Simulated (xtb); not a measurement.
C2H8Ge3: frequency calculation (part 2 of 2)

Continued. System: C2H8Ge3, SMILES C#[C][GeH]([GeH3])[GeH3]. Method: GFN2-xTB (xtb 6.7.1). The geometry was optimised with GFN2-xTB. The settings are looser than a standard set-up, so the numbers are not reference values.

Geometry of the input (Å):
```
C  -1.7380  2.4669  -0.2472
C  -0.8615  1.6432  -0.2868
Ge 0.4741  0.2823  -0.3038
Ge 1.1141  -0.1603  1.9610
Ge -0.3358  -1.5498  -1.6161
H  -2.4962  3.1980  -0.2185
H  1.6340  0.9466  -1.0332
H  2.2538  -1.1306  2.0842
H  1.5549  1.0694  2.6976
H  0.0107  -0.7490  2.7906
H  -0.7737  -1.1407  -2.9909
H  -1.5203  -2.2439  -1.0098
H  0.6838  -2.6322  -1.8270
```

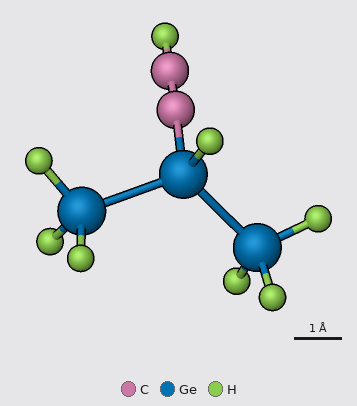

**Figure 1.** The input geometry (ball-and-stick view, seen at a tilt). Sticks mark near contacts.

**The program's output, continued**
```
 ---------------------------------------------------------------------------
     #   Z sym  total        # sym  WBO       # sym  WBO       # sym  WBO
 ---------------------------------------------------------------------------
     1   6 C    3.968 --     2 C    2.881     6 H    0.962
     2   6 C    3.954 --     1 C    2.881     3 Ge   0.927
     3  32 Ge   3.500 --     2 C    0.927     7 H    0.814     5 Ge   0.662
                             4 Ge   0.662
     4  32 Ge   3.402 --     9 H    0.856     8 H    0.856    10 H    0.855
                             3 Ge   0.662
     5  32 Ge   3.402 --    11 H    0.856    13 H    0.856    12 H    0.855
                             3 Ge   0.662
     6   1 H    0.987 --     1 C    0.962
     7   1 H    0.998 --     3 Ge   0.814
     8   1 H    0.994 --     4 Ge   0.856
     9   1 H    0.981 --     4 Ge   0.856
    10   1 H    0.998 --     4 Ge   0.855
    11   1 H    0.981 --     5 Ge   0.856
    12   1 H    0.998 --     5 Ge   0.855
    13   1 H    0.994 --     5 Ge   0.856
Molecule has the following symmetry elements: (sigma)
It seems to be the Cs point group
 ---------------------------------------------------------------------------

Topologies differ in total number of bonds
Writing topology from bond orders to xtbtopo.mol

molecular dipole:
                 x           y           z       tot (Debye)
 q only:       -0.004      -0.028       0.012
   full:       -0.048       0.078      -0.010       0.234
molecular quadrupole (traceless):
                xx          xy          yy          xz          yz          zz
 q only:        0.813      -1.317       0.317      -0.356      -0.092      -1.130
  q+dip:        4.205      -5.272       1.429      -2.575      -1.162      -5.634
   full:        2.499      -2.983       0.559      -1.416      -0.477      -3.058

           -------------------------------------------------
          |               Frequency Printout                |
           -------------------------------------------------
 projected vibrational frequencies (cm⁻¹)
eigval :       -0.00    -0.00    -0.00     0.00     0.00     0.00
eigval :      -31.49   -22.50    53.68    61.34    68.42   205.32
eigval :      219.64   242.30   286.29   352.08   387.08   397.71
eigval :      408.83   498.43   593.97   633.51   665.92   681.58
eigval :      778.46   794.23   857.44   859.46   862.61   865.00
eigval :     1817.71  1918.27  1920.72  2010.36  2020.48  2021.85
eigval :     2030.69  2175.14  3338.41
 reduced masses (amu)
   1: 40.79   2: 61.77   3: 65.00   4: 47.76   5: 62.44   6: 65.86   7:  1.53   8:  1.39
   9: 61.09  10: 29.72  11: 44.48  12: 30.00  13: 49.61  14: 21.18  15: 59.31  16:  3.43
  17:  8.36  18:  8.49  19:  7.40  20: 28.24  21:  3.32  22:  3.01  23:  2.91  24:  2.74
  25:  3.50  26:  3.47  27:  1.55  28:  1.64  29:  1.61  30:  1.62  31:  1.92  32:  1.41
  33:  1.40  34:  2.10  35:  2.10  36:  2.11  37:  2.11  38: 11.04  39:  2.49
 IR intensities (km·mol⁻¹)
   1:  0.00   2:  0.00   3:  0.00   4:  0.00   5:  0.00   6:  0.00   7:  0.01   8:  0.00
   9:  1.20  10:  0.66  11:  1.01  12:  6.86  13:  8.73  14: 21.24  15: 22.73  16: 33.54
  17: 15.15  18: 43.71  19: 21.85  20: 31.15  21:654.41  22: 84.08  23: 84.64  24:176.75
  25:812.79  26:288.75  27:  4.00  28: 65.24  29:192.69  30:229.86  31:417.42  32:163.67
  33:277.05  34:  8.59  35:375.59  36:996.58  37:773.03  38: 11.03  39:  0.00
 Raman intensities (Ä⁴*amu⁻¹)
   1:  0.00   2:  0.00   3:  0.00   4:  0.00   5:  0.00   6:  0.00   7:  0.00   8:  0.00
   9:  0.00  10:  0.00  11:  0.00  12:  0.00  13:  0.00  14:  0.00  15:  0.00  16:  0.00
  17:  0.00  18:  0.00  19:  0.00  20:  0.00  21:  0.00  22:  0.00  23:  0.00  24:  0.00
  25:  0.00  26:  0.00  27:  0.00  28:  0.00  29:  0.00  30:  0.00  31:  0.00  32:  0.00
  33:  0.00  34:  0.00  35:  0.00  36:  0.00  37:  0.00  38:  0.00  39:  0.00
 output can be read by thermo (or use thermo option).
 writing <g98.out> molden fake output.
 recommended (thermochemical) frequency scaling factor: 1.0
           -------------------------------------------------
          |             Thermodynamic Functions             |
           -------------------------------------------------

cs  symmetry found (for desy threshold:  0.10E+00) used in thermo

          ...................................................
          :                      SETUP                      :
          :.................................................:
          :  # frequencies                          31      :
          :  # imaginary freq.                       2      :
          :  linear?                             false      :
          :  only rotor calc.                    false      :
          :  symmetry                               cs      :
          :  rotational number                       1      :
          :  scaling factor                  1.0000000      :
          :  rotor cutoff                   50.0000000 cm⁻¹ :
          :  imag. cutoff                  -20.0000000 cm⁻¹ :
          :.................................................:

    mode    ω/cm⁻¹     T·S(HO)/kcal·mol⁻¹    T·S(FR)/kcal·mol⁻¹   T·S(vib)
   ------------------------------------------------------------------------
       1     53.68    -1.39443 ( 57.06%)    -1.03536 ( 42.94%)    -1.24024
       2     61.34    -1.31592 ( 69.37%)    -0.99587 ( 30.63%)    -1.21790
       3     68.42    -1.25169 ( 77.81%)    -0.96351 ( 22.19%)    -1.18775
       4    205.32    -0.62161 ( 99.65%)    -0.63806 (  0.35%)    -0.62167
       5    219.64    -0.58498 ( 99.73%)    -0.61808 (  0.27%)    -0.58507
       6    242.30    -0.53247 ( 99.82%)    -0.58900 (  0.18%)    -0.53257
       7    286.29    -0.44598 ( 99.91%)    -0.53959 (  0.09%)    -0.44607
   ------------------------------------------------------------------------

   temp. (K)  partition function   enthalpy   heat capacity  entropy
                                   cal/mol     cal/K/mol   cal/K/mol   J/K/mol
 298.15  VIB   834.                 4358.567     26.781     26.927
         ROT  0.111E+07              888.752      2.981     30.646
         INT  0.927E+09             5247.319     29.762     57.574
         TR   0.382E+28             1481.254      4.968     42.430
         TOT                        6728.5733    34.7298   100.0032   418.4134

       T/K    H(0)-H(T)+PV         H(T)/Eh          T*S/Eh         G(T)/Eh
   ------------------------------------------------------------------------
    298.15    0.107227E-01    0.791290E-01    0.475147E-01    0.316143E-01
   ------------------------------------------------------------------------

         :::::::::::::::::::::::::::::::::::::::::::::::::::::
         ::                  THERMODYNAMIC                  ::
         :::::::::::::::::::::::::::::::::::::::::::::::::::::
         :: total free energy         -14.026305881762 Eh   ::
         ::.................................................::
         :: total energy              -14.057920177967 Eh   ::
         :: zero point energy           0.068406381375 Eh   ::
         :: G(RRHO) w/o ZPVE           -0.036792085170 Eh   ::
         :: G(RRHO) contrib.            0.031614296205 Eh   ::
         :::::::::::::::::::::::::::::::::::::::::::::::::::::
imag cut-off (cm-1) :    5.00
 found            2  significant imaginary frequencies
 writing imag mode distorted coords to xtbhess.xyz
 for further optimization.

           -------------------------------------------------
          | TOTAL ENERGY              -14.057920177967 Eh   |
          | TOTAL ENTHALPY            -13.978791132490 Eh   |
          | TOTAL FREE ENERGY         -14.026305881762 Eh   |
          | GRADIENT NORM               0.000143810653 Eh/α |
          | HOMO-LUMO GAP               5.117935700415 eV   |
           -------------------------------------------------

------------------------------------------------------------------------
------------------------------------------------------------------------
 total:
 *  cpu-time:     0 d,  0 h,  0 min,  2.147 sec
 * ratio c/w:     0.570 speedup
 SCF:
 *  cpu-time:     0 d,  0 h,  0 min,  0.029 sec
 * ratio c/w:     0.991 speedup
 analytical hessian:
 *  cpu-time:     0 d,  0 h,  0 min,  2.082 sec
 * ratio c/w:     0.566 speedup
```

**File vibspectrum**
```
$vibrational spectrum
#  mode     symmetry     wave number   IR intensity    selection rules
#                         cm**(-1)      (km*mol⁻¹)        IR
     1                      -0.00         0.00000          -
     2                      -0.00         0.00000          -
     3                      -0.00         0.00000          -
     4                       0.00         0.00000          -
     5                       0.00         0.00000          -
     6                       0.00         0.00000          -
     7        a            -31.49         0.01167         YES
     8        a            -22.50         0.00376         NO
     9        a             53.68         1.20258         YES
    10        a             61.34         0.65584         YES
    11        a             68.42         1.01085         YES
    12        a            205.32         6.86024         YES
    13        a            219.64         8.73125         YES
    14        a            242.30        21.24400         YES
    15        a            286.29        22.73158         YES
    16        a            352.08        33.53835         YES
    17        a            387.08        15.15440         YES
    18        a            397.71        43.70794         YES
    19        a            408.83        21.84511         YES
    20        a            498.43        31.14908         YES
    21        a            593.97       654.40691         YES
    22        a            633.51        84.07659         YES
    23        a            665.92        84.63684         YES
    24        a            681.58       176.74639         YES
    25        a            778.46       812.79031         YES
    26        a            794.23       288.75459         YES
    27        a            857.44         4.00462         YES
    28        a            859.46        65.24153         YES
    29        a            862.61       192.69061         YES
    30        a            865.00       229.85594         YES
    31        a           1817.71       417.41702         YES
    32        a           1918.27       163.67212         YES
    33        a           1920.72       277.04802         YES
    34        a           2010.36         8.58551         YES
    35        a           2020.48       375.59169         YES
    36        a           2021.85       996.58194         YES
    37        a           2030.69       773.03493         YES
    38        a           2175.14        11.02549         YES
    39        a           3338.41         0.00028         NO
$end
```

**Standard error**
```
normal termination of xtb
```

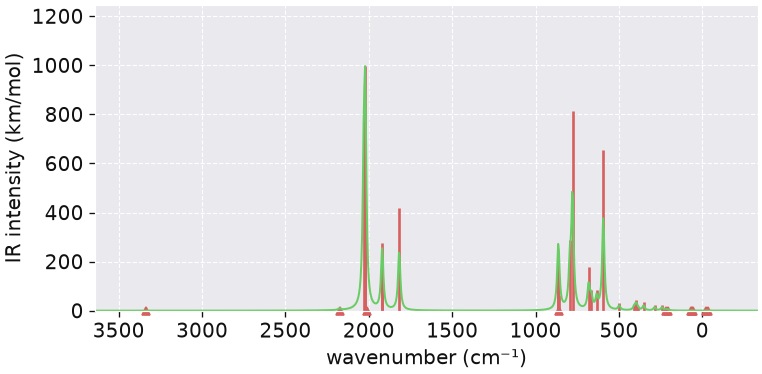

**Figure 2.** Harmonic infrared spectrum, unscaled: sticks (degenerate modes added up, dark ones marked on the axis) with a Lorentzian envelope of 16 cm⁻¹ full width, scaled to the tallest stick; imaginary modes are drawn at negative wavenumbers. 33 modes from 31i to 3338 cm⁻¹, 2 imaginary beyond 8i (31i, 22i cm⁻¹): not a minimum. The strongest line is at 2022 cm⁻¹ (997 km/mol).

**Results in brief**

```tsv
quantity	value
outcome	converged
electrons treated	28
total energy	−14.057920 hartree
dispersion energy	−0.009447 hartree
basis functions	46
HOMO	−10.69 eV
LUMO	−5.57 eV
zero-point energy	0.068406 hartree
dipole moment	0.23 D
wavenumbers, lowest and highest	31i and 3338 cm⁻¹
wall time	3.9 s
peak memory	0.07 GiB
```

**Remarks**

Settings noted for this run: method = gfn2-xtb; task = frequencies; x = {"hess_step": 0.05}; geo = {"prev": "A"}. These settings are looser than, or depart from, a standard set-up, so the numbers are not reference values for this system.

Hardware used: one thread of Intel Xeon at 2.5 GHz (Skylake/Cascade Lake). The host was shared with other jobs.
